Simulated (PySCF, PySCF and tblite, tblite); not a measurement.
# C₆H₁₀OS: conformers and averaged spectra, part 3 of 3

PySCF and tblite. Atoms count from 0. Earlier steps stand in the parts before.

## Step 12: Single-point energy, conformer 4: PBE0/def2-SVP in chloroform

What the job is given:

```
{"job": {"xc": "PBE0", "basis": "def2-SVP", "solvent": "chloroform", "kind": "sp"}, "charge": 0, "multiplicity": 1}
C      2.629250     0.027455    -0.239748
C      1.475760    -0.961019    -0.122426
C      0.149696    -0.326209     0.095484
C     -0.195566     0.930766     0.305230
C     -1.658422     1.213883     0.472411
C     -2.407634     0.007728    -0.077325
S     -1.285238    -1.466649     0.086525
O     -1.276003    -2.149311    -1.211226
H      3.559076    -0.506065    -0.419594
H      2.460454     0.713943    -1.065784
H      2.735210     0.603704     0.676473
H      1.402726    -1.562190    -1.034485
H      1.665076    -1.658608     0.700284
H      0.504147     1.749215     0.373554
H     -1.942502     2.131990    -0.047418
H     -1.881909     1.356587     1.534266
H     -2.606808     0.099309    -1.143788
H     -3.336072    -0.198212     0.449480
```

Output:

```text
coarse grid: 15432 points
cycle   1  E = -706.9190222921  dE =  1.295e+00  |g| = 8.680e-01  |ddm| = 4.662e+00
cycle   2  E = -706.4532356799  dE =  4.658e-01  |g| = 1.726e+00  |ddm| = 3.594e+00
cycle   3  E = -707.0640314864  dE = -6.108e-01  |g| = 1.976e-01  |ddm| = 2.836e+00
cycle   4  E = -707.0726389299  dE = -8.607e-03  |g| = 7.890e-02  |ddm| = 3.319e-01
cycle   5  E = -707.0742586608  dE = -1.620e-03  |g| = 1.250e-02  |ddm| = 1.052e-01
cycle   6  E = -707.0742946462  dE = -3.599e-05  |g| = 4.700e-03  |ddm| = 2.021e-02
cycle   7  E = -707.0742994915  dE = -4.845e-06  |g| = 1.517e-03  |ddm| = 5.508e-03
final grid: 143928 points
cycle   8  E = -707.1623238570  dE = -3.023e-05  |g| = 1.137e-02  |ddm| = 4.810e-02
cycle   9  E = -707.1622866504  dE =  3.721e-05  |g| = 1.694e-02  |ddm| = 3.510e-02
cycle  10  E = -707.1623560482  dE = -6.940e-05  |g| = 2.498e-03  |ddm| = 2.327e-02
cycle  11  E = -707.1623573429  dE = -1.295e-06  |g| = 2.092e-04  |ddm| = 2.981e-03
cycle  12  E = -707.1623573492  dE = -6.286e-09  |g| = 1.297e-04  |ddm| = 3.844e-04
cycle  13  E = -707.1623573532  dE = -4.001e-09  |g| = 3.509e-05  |ddm| = 1.644e-04
cycle  14  E = -707.1623573535  dE = -2.885e-10  |g| = 9.747e-06  |ddm| = 4.901e-05
converged SCF energy = -707.1623573535
```

It took 11 s on 1 thread of Arm Neoverse V2, shared host; peak memory 0.66 GiB.

This run: HOMO -6.41 eV, LUMO 0.03 eV; dipole 4.91 D.

## Step 13: Shieldings, conformer 5: KT3/pcSseg-1 in chloroform

What the job is given:

```
{"job": {"xc": "KT3", "basis": "pcSseg-1", "solvent": "chloroform", "kind": "nmr", "pop": false}, "charge": 0, "multiplicity": 1}
C      2.637431    -0.258320     0.266796
C      1.590950     0.790383    -0.091537
C      0.187821     0.301545    -0.013122
C     -0.303262    -0.881635     0.308715
C     -1.793750    -1.010575     0.350266
C     -2.361516     0.184912    -0.400004
S     -1.117042     1.559456    -0.291151
O     -1.287456     2.228527     1.002497
H      3.633548     0.171182     0.195015
H      2.488369    -0.613917     1.283302
H      2.577986    -1.105911    -0.412167
H      1.680027     1.648301     0.582531
H      1.771983     1.162673    -1.105325
H      0.299793    -1.737766     0.569537
H     -2.121897    -1.000094     1.394221
H     -2.124539    -1.953469    -0.090693
H     -3.307964     0.543062    -0.004474
H     -2.459242    -0.022035    -1.464385
```

Output:

```text
coarse grid: 15432 points
cycle   1  E = -715.3356412853  dE =  1.145e+00  |g| = 1.052e+00  |ddm| = 4.145e+00
cycle   2  E = -713.7116430478  dE =  1.624e+00  |g| = 2.737e+00  |ddm| = 6.014e+00
cycle   3  E = -715.4950470698  dE = -1.783e+00  |g| = 5.102e-01  |ddm| = 5.743e+00
cycle   4  E = -715.5557110846  dE = -6.066e-02  |g| = 2.090e-01  |ddm| = 8.849e-01
cycle   5  E = -715.5663504716  dE = -1.064e-02  |g| = 5.103e-02  |ddm| = 2.825e-01
cycle   6  E = -715.5668732805  dE = -5.228e-04  |g| = 2.120e-02  |ddm| = 7.138e-02
cycle   7  E = -715.5669648032  dE = -9.152e-05  |g| = 8.906e-03  |ddm| = 2.340e-02
cycle   8  E = -715.5669842645  dE = -1.946e-05  |g| = 2.887e-03  |ddm| = 1.226e-02
cycle   9  E = -715.5669863649  dE = -2.100e-06  |g| = 5.468e-04  |ddm| = 2.955e-03
final grid: 143928 points
cycle  10  E = -715.6280189842  dE = -2.327e-04  |g| = 1.790e-02  |ddm| = 7.073e-02
cycle  11  E = -715.6277603475  dE =  2.586e-04  |g| = 4.025e-02  |ddm| = 5.968e-02
cycle  12  E = -715.6280653591  dE = -3.050e-04  |g| = 4.704e-03  |ddm| = 4.827e-02
cycle  13  E = -715.6280698934  dE = -4.534e-06  |g| = 1.693e-03  |ddm| = 7.446e-03
cycle  14  E = -715.6280706192  dE = -7.258e-07  |g| = 4.054e-04  |ddm| = 2.075e-03
cycle  15  E = -715.6280706591  dE = -3.983e-08  |g| = 1.100e-04  |ddm| = 4.559e-04
cycle  16  E = -715.6280706620  dE = -2.913e-09  |g| = 4.255e-05  |ddm| = 1.654e-04
cycle  17  E = -715.6280706624  dE = -4.682e-10  |g| = 4.673e-06  |ddm| = 5.834e-05
converged SCF energy = -715.6280706624

GIAO shielding tensors (ppm)
atom      isotropic    diamagn.    paramagn.     s11        s22        s33       span
  0 C      170.523     247.572     -77.049    162.754    165.502    183.313     20.559
  1 C      158.010     247.082     -89.072    149.429    157.819    166.782     17.353
  2 C       30.861     268.002    -237.141    -46.267     38.002    100.848    147.114
  3 C       59.989     252.232    -192.243    -22.332     60.468    141.832    164.163
  4 C      145.750     251.367    -105.617    114.461    149.054    173.735     59.274
  5 C      127.395     257.277    -129.882     95.690    122.720    163.775     68.085
  6 S      133.766    1055.369    -921.603      0.711    118.615    281.972    281.261
  7 O      254.793     398.805    -144.012     27.631    263.055    473.692    446.061
  8 H       30.269      26.916       3.353     25.694     27.944     37.169     11.476
  9 H       30.459      30.975      -0.516     26.637     28.850     35.890      9.253
 10 H       30.507      31.066      -0.560     26.700     28.862     35.958      9.259
 11 H       28.875      30.126      -1.251     23.642     29.411     33.571      9.930
 12 H       29.080      30.057      -0.976     23.725     28.944     34.572     10.847
 13 H       25.556      35.109      -9.553     22.841     25.139     28.689      5.848
 14 H       27.977      30.185      -2.208     24.386     25.847     33.699      9.312
 15 H       28.716      29.642      -0.927     23.898     27.401     34.848     10.950
 16 H       28.843      29.636      -0.793     25.427     27.395     33.706      8.279
 17 H       29.091      31.510      -2.419     25.190     27.551     34.531      9.341
```

Run time: 21 s. Hardware: 1 thread of Arm Neoverse V2, shared host; peak memory 0.78 GiB.

Key values: HOMO -5.31 eV, LUMO -1.10 eV; dipole 4.56 D.

## Step 14: Single-point energy, conformer 5: PBE0/def2-SVP in chloroform

The job, as its differences from that of step 13:

```diff
@@ -1,2 +1,2 @@
-{"job": {"xc": "KT3", "basis": "pcSseg-1", "solvent": "chloroform", "kind": "nmr", "pop": false}, "charge": 0, "multiplicity": 1}
+{"job": {"xc": "PBE0", "basis": "def2-SVP", "solvent": "chloroform", "kind": "sp"}, "charge": 0, "multiplicity": 1}
 C      2.637431    -0.258320     0.266796
```

Output:

```text
coarse grid: 15432 points
cycle   1  E = -706.9166946943  dE =  1.299e+00  |g| = 8.750e-01  |ddm| = 4.665e+00
cycle   2  E = -706.4348231670  dE =  4.819e-01  |g| = 1.749e+00  |ddm| = 3.229e+00
cycle   3  E = -707.0639290155  dE = -6.291e-01  |g| = 1.993e-01  |ddm| = 2.548e+00
cycle   4  E = -707.0726246567  dE = -8.696e-03  |g| = 8.137e-02  |ddm| = 3.261e-01
cycle   5  E = -707.0743443886  dE = -1.720e-03  |g| = 1.332e-02  |ddm| = 1.092e-01
cycle   6  E = -707.0743830243  dE = -3.864e-05  |g| = 5.456e-03  |ddm| = 2.045e-02
cycle   7  E = -707.0743898030  dE = -6.779e-06  |g| = 1.539e-03  |ddm| = 6.439e-03
final grid: 143928 points
cycle   8  E = -707.1620051985  dE = -2.625e-05  |g| = 1.188e-02  |ddm| = 4.725e-02
cycle   9  E = -707.1619621782  dE =  4.302e-05  |g| = 1.805e-02  |ddm| = 3.585e-02
cycle  10  E = -707.1620403721  dE = -7.819e-05  |g| = 2.539e-03  |ddm| = 2.310e-02
cycle  11  E = -707.1620417188  dE = -1.347e-06  |g| = 2.137e-04  |ddm| = 2.706e-03
cycle  12  E = -707.1620417250  dE = -6.201e-09  |g| = 1.371e-04  |ddm| = 3.732e-04
cycle  13  E = -707.1620417296  dE = -4.516e-09  |g| = 3.386e-05  |ddm| = 1.720e-04
cycle  14  E = -707.1620417298  dE = -2.744e-10  |g| = 1.024e-05  |ddm| = 5.094e-05
converged SCF energy = -707.1620417298
```

Run time: 11 s. Hardware: 1 thread of Arm Neoverse V2, shared host; peak memory 0.66 GiB.

Key values: HOMO -6.42 eV, LUMO -0.03 eV; dipole 4.78 D.

## Step 15: Shieldings, conformer 6: KT3/pcSseg-1 in chloroform

What the job is given:

```
{"job": {"xc": "KT3", "basis": "pcSseg-1", "solvent": "chloroform", "kind": "nmr", "pop": false}, "charge": 0, "multiplicity": 1}
C      2.441939     0.319715     0.391327
C      1.640635    -0.702634    -0.419095
C      0.182744    -0.430209    -0.294869
C     -0.725911    -1.051460     0.435330
C     -2.130931    -0.537129     0.366248
C     -2.064126     0.850385    -0.257542
S     -0.523492     0.929988    -1.297506
O      0.165158     2.172803    -0.933119
H      2.203976     0.231693     1.449286
H      3.508221     0.155048     0.258295
H      2.196982     1.326184     0.063039
H      1.926464    -0.626304    -1.471230
H      1.863641    -1.714706    -0.070399
H     -0.509978    -1.908899     1.055937
H     -2.587479    -0.509028     1.358621
H     -2.732738    -1.210904    -0.251465
H     -1.942089     1.632029     0.490666
H     -2.921774     1.079748    -0.885180
```

Output:

```text
coarse grid: 15432 points
cycle   1  E = -715.3384886535  dE =  1.137e+00  |g| = 1.041e+00  |ddm| = 4.093e+00
cycle   2  E = -713.6971381535  dE =  1.641e+00  |g| = 2.747e+00  |ddm| = 6.120e+00
cycle   3  E = -715.4934094774  dE = -1.796e+00  |g| = 5.123e-01  |ddm| = 5.858e+00
cycle   4  E = -715.5547704486  dE = -6.136e-02  |g| = 2.093e-01  |ddm| = 8.955e-01
cycle   5  E = -715.5653438717  dE = -1.057e-02  |g| = 5.300e-02  |ddm| = 2.679e-01
cycle   6  E = -715.5658953621  dE = -5.515e-04  |g| = 2.334e-02  |ddm| = 7.256e-02
cycle   7  E = -715.5660071798  dE = -1.118e-04  |g| = 9.822e-03  |ddm| = 2.538e-02
cycle   8  E = -715.5660315141  dE = -2.433e-05  |g| = 2.947e-03  |ddm| = 1.352e-02
cycle   9  E = -715.5660336403  dE = -2.126e-06  |g| = 5.497e-04  |ddm| = 3.219e-03
final grid: 143928 points
cycle  10  E = -715.6267793391  dE = -2.317e-04  |g| = 1.794e-02  |ddm| = 6.703e-02
cycle  11  E = -715.6265246510  dE =  2.547e-04  |g| = 4.006e-02  |ddm| = 6.195e-02
cycle  12  E = -715.6268254100  dE = -3.008e-04  |g| = 4.937e-03  |ddm| = 5.058e-02
cycle  13  E = -715.6268305631  dE = -5.153e-06  |g| = 1.647e-03  |ddm| = 7.907e-03
cycle  14  E = -715.6268312467  dE = -6.837e-07  |g| = 4.082e-04  |ddm| = 1.959e-03
cycle  15  E = -715.6268312862  dE = -3.952e-08  |g| = 1.171e-04  |ddm| = 4.548e-04
cycle  16  E = -715.6268312895  dE = -3.270e-09  |g| = 4.457e-05  |ddm| = 1.708e-04
cycle  17  E = -715.6268312900  dE = -5.243e-10  |g| = 5.567e-06  |ddm| = 6.047e-05
converged SCF energy = -715.6268312900

GIAO shielding tensors (ppm)
atom      isotropic    diamagn.    paramagn.     s11        s22        s33       span
  0 C      164.909     247.567     -82.658    152.307    159.142    183.278     30.971
  1 C      154.533     245.722     -91.189    139.381    157.246    166.972     27.591
  2 C       32.582     268.967    -236.386    -48.285     35.049    110.981    159.266
  3 C       59.104     252.465    -193.361    -27.699     68.809    136.202    163.901
  4 C      148.495     251.217    -102.722    125.018    149.685    170.781     45.764
  5 C      120.315     256.103    -135.788     69.610    121.116    170.219    100.610
  6 S      128.345    1055.828    -927.482     -4.928    131.241    258.723    263.651
  7 O      251.599     399.692    -148.093     52.581    262.094    440.123    387.542
  8 H       30.765      31.294      -0.529     27.446     29.256     35.593      8.148
  9 H       30.546      27.803       2.743     26.658     27.392     37.590     10.932
 10 H       29.787      31.263      -1.476     24.121     30.828     34.412     10.292
 11 H       28.972      29.994      -1.022     25.426     27.964     33.527      8.102
 12 H       28.923      30.723      -1.800     24.397     28.160     34.212      9.816
 13 H       25.528      34.245      -8.717     22.970     25.626     27.987      5.018
 14 H       28.599      29.448      -0.848     24.234     26.496     35.069     10.835
 15 H       28.856      29.189      -0.333     25.086     26.719     34.763      9.677
 16 H       29.015      32.015      -2.999     26.196     27.892     32.959      6.763
 17 H       27.775      29.599      -1.824     24.944     26.847     31.534      6.591
```

Run time: 22 s. Hardware: 1 thread of Arm Neoverse V2, shared host; peak memory 0.89 GiB.

Key values: HOMO -5.34 eV, LUMO -1.16 eV; dipole 4.60 D.

## Step 16: Single-point energy, conformer 6: PBE0/def2-SVP in chloroform

The job, as its differences from that of step 15:

```diff
@@ -1,2 +1,2 @@
-{"job": {"xc": "KT3", "basis": "pcSseg-1", "solvent": "chloroform", "kind": "nmr", "pop": false}, "charge": 0, "multiplicity": 1}
+{"job": {"xc": "PBE0", "basis": "def2-SVP", "solvent": "chloroform", "kind": "sp"}, "charge": 0, "multiplicity": 1}
 C      2.441939     0.319715     0.391327
```

Output:

```text
coarse grid: 15432 points
cycle   1  E = -706.9205960212  dE =  1.290e+00  |g| = 8.608e-01  |ddm| = 4.617e+00
cycle   2  E = -706.4590884800  dE =  4.615e-01  |g| = 1.718e+00  |ddm| = 3.677e+00
cycle   3  E = -707.0635092734  dE = -6.044e-01  |g| = 1.970e-01  |ddm| = 2.904e+00
cycle   4  E = -707.0720856222  dE = -8.576e-03  |g| = 7.795e-02  |ddm| = 3.287e-01
cycle   5  E = -707.0736488424  dE = -1.563e-03  |g| = 1.439e-02  |ddm| = 1.007e-01
cycle   6  E = -707.0736929422  dE = -4.410e-05  |g| = 5.959e-03  |ddm| = 2.068e-02
cycle   7  E = -707.0737012736  dE = -8.331e-06  |g| = 1.543e-03  |ddm| = 7.146e-03
final grid: 143928 points
cycle   8  E = -707.1610873142  dE = -2.386e-05  |g| = 1.170e-02  |ddm| = 4.238e-02
cycle   9  E = -707.1610452095  dE =  4.210e-05  |g| = 1.786e-02  |ddm| = 3.686e-02
cycle  10  E = -707.1611211343  dE = -7.592e-05  |g| = 2.634e-03  |ddm| = 2.460e-02
cycle  11  E = -707.1611225823  dE = -1.448e-06  |g| = 1.868e-04  |ddm| = 3.128e-03
cycle  12  E = -707.1611225866  dE = -4.318e-09  |g| = 1.321e-04  |ddm| = 3.527e-04
cycle  13  E = -707.1611225908  dE = -4.198e-09  |g| = 3.104e-05  |ddm| = 1.608e-04
cycle  14  E = -707.1611225910  dE = -2.246e-10  |g| = 1.020e-05  |ddm| = 4.772e-05
converged SCF energy = -707.1611225910
```

Wall time 11 s (1 thread of Arm Neoverse V2, shared host); peak memory 0.66 GiB.

In short: HOMO -6.43 eV, LUMO -0.09 eV; dipole 4.90 D.

## Step 17: The ensemble: properties at KT3/pcSseg-1 in chloroform

What the job is given:

```
{"job": {"study": "conf", "smiles": "CCC1=CCC[S@]1=O", "search": {"seed": 9552, "n_embed": 90, "ff_keep": 18, "window": 3.0, "nmax": 10, "temps": [150, 200, 250, 298.15, 400], "t_ref": 298.15, "order": 0.002}, "level": {"nmr": {"xc": "KT3", "basis": "pcSseg-1", "solvent": "chloroform"}, "sp": {"xc": "PBE0", "basis": "def2-SVP", "solvent": "chloroform"}}, "kind": "conf"}, "charge": 0, "multiplicity": 1}
C      2.629250     0.027455    -0.239748
C      1.475760    -0.961019    -0.122426
C      0.149696    -0.326209     0.095484
C     -0.195566     0.930766     0.305230
C     -1.658422     1.213883     0.472411
C     -2.407634     0.007728    -0.077325
S     -1.285238    -1.466649     0.086525
O     -1.276003    -2.149311    -1.211226
H      3.559076    -0.506065    -0.419594
H      2.460454     0.713943    -1.065784
H      2.735210     0.603704     0.676473
H      1.402726    -1.562190    -1.034485
H      1.665076    -1.658608     0.700284
H      0.504147     1.749215     0.373554
H     -1.942502     2.131990    -0.047418
H     -1.881909     1.356587     1.534266
H     -2.606808     0.099309    -1.143788
H     -3.336072    -0.198212     0.449480
```

Output:

```text
conformer  sym    E(xTB)   E(DFT)   G(298.15 K)  weight  dipole/D
    1     C1      0.000    0.399    0.341   0.1469    4.798
    2     C1      0.085    0.398    0.353   0.1441    4.932
    3     C1      0.470    0.291    0.231   0.1769    4.734
    4     C1      0.782    0.000    0.000   0.2613    4.912
    5     C1      0.792    0.166    0.172   0.1954    4.783
    6     C1      0.714    0.566    0.737   0.0754    4.900

mean shielding (ppm) by class
class atoms           150 K      200 K      250 K   298.15 K      400 K
  0 C  0            169.145    168.853    168.674    168.559    168.408
  1 C  1            157.844    157.617    157.482    157.396    157.284
  2 C  2             30.842     30.836     30.837     30.841      30.85
  3 C  3             60.586     60.259     60.076     59.965     59.828
  4 C  4            147.337    147.294    147.278    147.271    147.268
  5 C  5            123.827    123.966    124.025    124.052    124.073
  6 S  6            138.603    138.825    138.936    138.992    139.039
  7 O  7            255.797    255.504    255.338    255.236    255.105
  8 H  8,9,10        30.434     30.437     30.439      30.44     30.441
  9 H  11            28.967     28.974     28.978     28.981     28.984
 10 H  12            29.105     29.074     29.056     29.045     29.031
 11 H  13            25.553      25.54     25.532     25.527     25.522
 12 H  14            28.297     28.283     28.277     28.274     28.272
 13 H  15            28.805     28.803     28.803     28.803     28.803
 14 H  16            29.001     28.993     28.989     28.987     28.985
 15 H  17            28.396     28.428     28.442     28.449     28.455
```

The search (ETKDG and KDG, MMFF94s, GFN2-xTB) embedded 90 structures, kept 6 distinct ones after the force field and 6 after xTB; 6 were carried on (window 3.0 kcal/mol at the search's own energies). Energies: PBE0/def2-SVP in chloroform with D3(BJ).

The conformers at 298 K:

```tsv
no.	group	mirror pair	ΔE xTB	ΔE DFT	ΔG	weight (%)	μ (D)	C0–C1–C2–S6 (°)	A, B, C (GHz)
1	C1	no	0.00	0.40	0.34	14.7	4.80	-64	2.55, 1.51, 1.16
2	C1	no	0.09	0.40	0.35	14.4	4.93	-62	2.51, 1.59, 1.11
3	C1	no	0.47	0.29	0.23	17.7	4.73	68	2.66, 1.56, 1.15
4	C1	no	0.78	0.00	0.00	26.1	4.91	174	2.58, 1.47, 1.01
5	C1	no	0.79	0.17	0.17	19.5	4.78	175	2.74, 1.39, 1.04
6	C1	no	0.71	0.57	0.74	7.5	4.90	78	2.50, 1.62, 1.13
```

Energies in kcal/mol. ΔG holds xTB vibrations and rotation, symmetry numbers and mirror pairs.

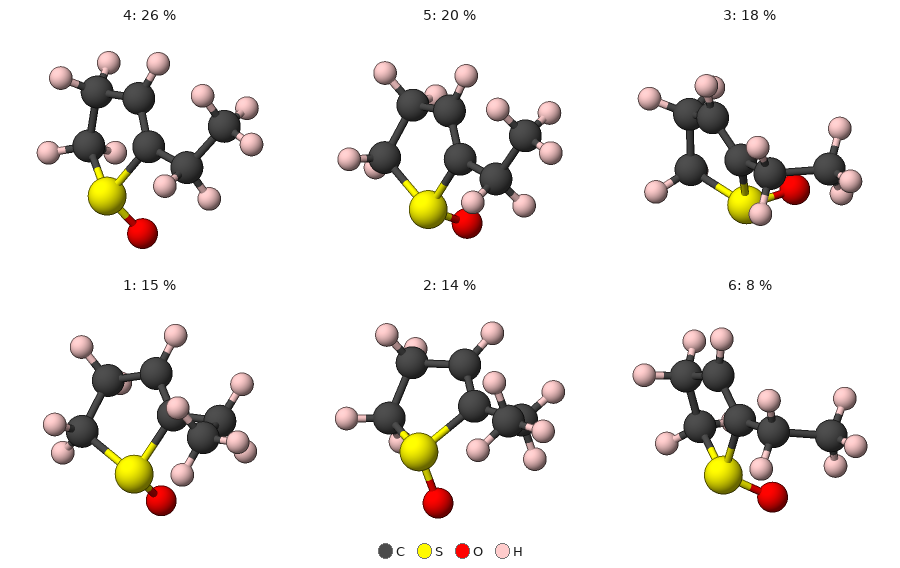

The conformers with their weights.

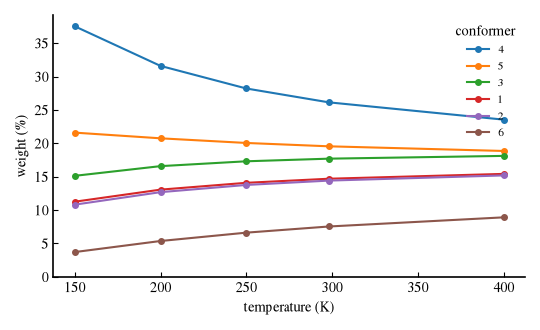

Weights against temperature.

How the weights hang on the way they are made:

```tsv
scheme	4	5	3	1	2	6	mean μ (D)
DFT free energy	26	20	18	15	14	8	4.84
DFT energy, symmetry counted	26	20	16	14	14	10	4.84
DFT energy alone	26	20	16	14	14	10	4.84
xTB energy, symmetry counted	8	8	14	32	28	10	4.84
xTB free energy	8	8	15	34	28	7	4.84
lowest conformer only	100	0	0	0	0	0	4.91
equal weights	17	17	17	17	17	17	4.84
conformers found from three starts alone	0	0	55	45	0	0	4.76
```

Shifts against references run at the same level (¹H TMS 31.75, ¹³C TMS 185.3 ppm of shielding), by class of atoms, at 298 K:

```tsv
atoms	environment	no. 4	no. 5	no. 3	average
C2	fully substituted alkene carbon	154.3	154.4	154.3	154.5
C3	alkene CH	121.4	125.3	130.2	125.3
C5	sp3 CH2 bonded to S	64.4	57.9	59.9	61.2
C4	allylic sp3 CH2	36.8	39.6	39.3	38.0
C1	allylic sp3 CH2	25.6	27.3	31.7	27.9
C0	methyl carbon	14.3	14.8	19.8	16.7
H13	hydrogen on an alkene CH	6.06	6.19	6.41	6.22
H14	hydrogen on an allylic sp3 CH2	3.16	3.77	3.82	3.47
H17	hydrogen on an sp3 CH2 bonded to S	3.98	2.65	2.77	3.30
H15	hydrogen on an allylic sp3 CH2	2.89	3.03	2.99	2.94
H11	hydrogen on an allylic sp3 CH2	2.79	2.87	2.88	2.76
H16	hydrogen on an sp3 CH2 bonded to S	2.61	2.90	2.88	2.76
H12	hydrogen on an allylic sp3 CH2	2.38	2.67	2.78	2.70
H8, H9, H10	hydrogen on a methyl carbon	1.34	1.33	1.34	1.30
S6	sulfoxide sulfur	138 (σ)	134 (σ)	133 (σ)	139 (σ)
O7	S=O oxygen	259.2 (σ)	254.8 (σ)	244.5 (σ)	255.2 (σ)
```

Effective distances for nuclear Overhauser effects, ⟨r⁻⁶⟩^(−1/6) over all pairs of two classes (Å): H14···H15 1.76; H11···H12 1.77; H16···H17 1.78; H15···H17 2.39; H14···H16 2.40; H13···H14 2.59; H13···H15 2.59; H8···H11 2.61.

## Step 18: Results

The summary covers parts 1 to 3.

| quantity | value |
| --- | --- |
| conformers | 6; the first in weight is no. 4 (C1), 26 % at 298 K |
| root-mean-square dipole | 4.84 D |
| averaged ¹³C shifts (KT3/pcSseg-1 in chloroform) | 154.5, 125.3, 61.2, 38.0, 27.9, 16.7 ppm |
| averaged ¹H shifts (KT3/pcSseg-1 in chloroform) | 6.22, 3.47, 3.30, 2.94, 2.76, 2.76, 2.70, 1.30 ppm |

**Reading.** At 298 K conformer 4 holds 26 % of the ensemble (38 % at 150 K, 24 % at 400 K). xTB puts no. 1 lowest, DFT no. 4. Among conformers over 5 %, H17 differs by 1.39 ppm, while the average moves by 0.06 ppm from 150 to 400 K.
